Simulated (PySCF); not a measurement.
```xyz
4
charge 0, multiplicity 1
Zn   -0.4711   -0.6219    0.0560
F    -0.7624   -1.2677   -1.5318
O    -0.1116    0.1181    1.6106
H    -0.4960   -0.3265    2.3685
```

What structure does this define?

The molecule is FHOZn. All atoms lie on one plane. Coordination: 1 Zn linear; 1 O bent.

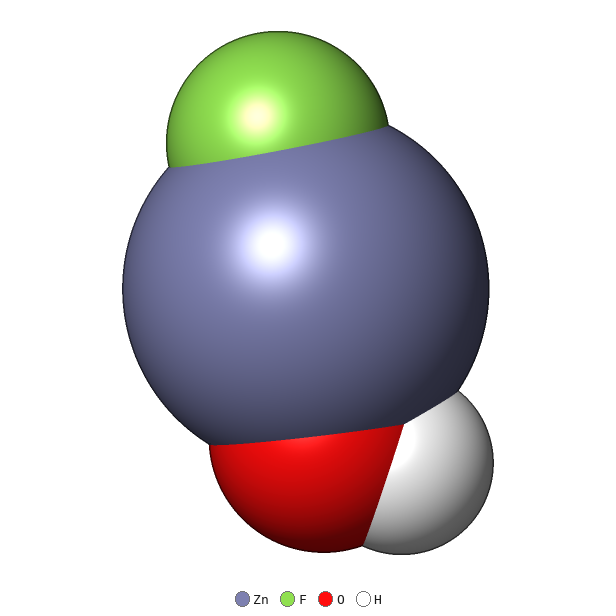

Simulated data, not a measurement (program: PySCF).

Timing: a run of the PBE0-D4/def2-TZVP vibrational analysis behind this (4 atoms in its input) took 48 s of wall time on 4 threads of Arm Neoverse V2. The host was shared with other jobs, which can slow a run.
